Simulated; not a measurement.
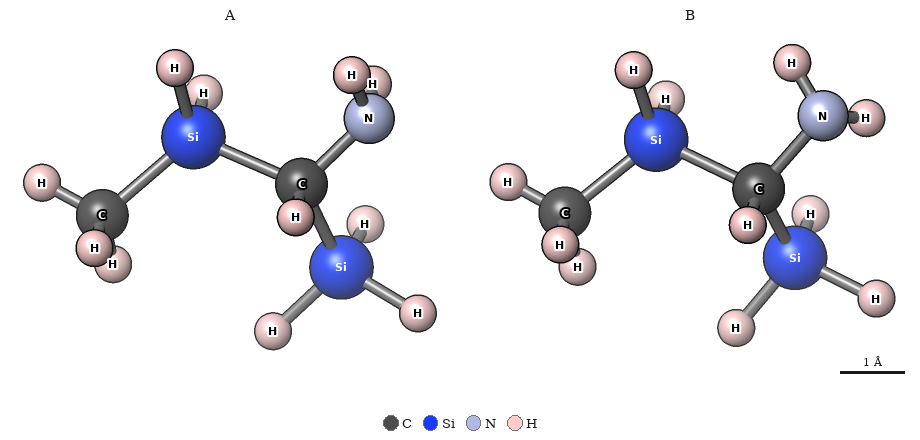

Two geometries of C2H11NSi2, drawn at one scale. One is the start of a relaxation, the other its converged end. The picture is a ball-and-stick view, seen at a tilt.

Computed with RKS PBE-D4/6-31G* in the program. (no spin polarisation; force threshold 0.015 eV/Å; at most 40 steps)

Which one is relaxed?

Structure A is the relaxed one. The run was meant to prepare an end point of a later path (inversion) calculation, from a guessed geometry; whether the relaxed structure still is that end point isn't judged here. The largest move after the best rigid fit is that of an H atom, 0.84 Å. Largest moves by element: H 0.84 Å, N 0.31 Å, Si 0.18 Å, C 0.16 Å. Near-neighbour distances that change, for instance: C–N 1.565 → 1.492 Å, C–H 1.033 → 1.103 Å, H–N 0.973 → 1.029 Å, C–H 1.053 → 1.108 Å. Bond angles that change, for instance: Si–C–Si 105.2° → 114.0°, C–Si–H 115.8° → 108.9°, C–Si–H 112.1° → 107.0°. Among other motions, groups turn about C–N by about 55°. The energy falls by 0.615 eV in 8 geometry steps. Largest force component: 3.4 eV/Å at the start, 0.0092 eV/Å at the end. Cost: 22 s on 2 threads of Intel(R) Xeon(R) Platinum 8375C CPU @ 2.90GHz (Ice Lake), with other jobs on the host, peak memory 0.18 GiB.
